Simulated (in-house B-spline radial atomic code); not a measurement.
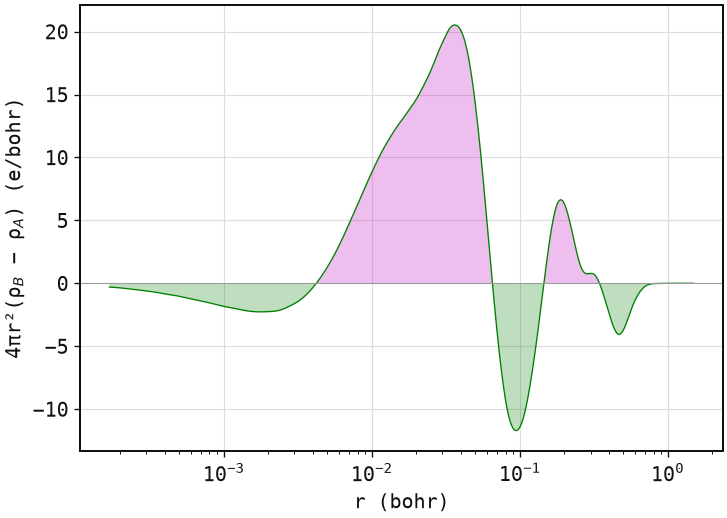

The oganesson ion Og¹⁰⁶⁺ was computed in two configurations: [He] 2s2 2p5 3s2 6s1 (open shells shared over both j by 2j + 1); [Ne] 3s1 4d1 (open shells shared over both j by 2j + 1). All numbers are computed, not measured: Dirac-Hartree-Fock, average of configuration, Fermi nucleus, basis-set limit (an in-house B-spline radial code).

The plot shows the radial density of run B less that of run A; on the logarithmic r axis, areas aren't charges.

> Assign A and B and describe the change of the density.

A is [He] 2s2 2p5 3s2 6s1 (open shells shared over both j by 2j + 1); B is [Ne] 3s1 4d1 (open shells shared over both j by 2j + 1). B holds 1.4 electrons more than A where the difference is positive (most at r = 0.036 bohr) and 1.4 electrons fewer where it is negative (most at r = 0.094 bohr), with no net change. The energy of B less that of A is −29.81 keV.

Cost: of two timed runs behind this, the shorter took 0.17 s of wall time and the longer 0.21 s, on one thread (processor not recorded).
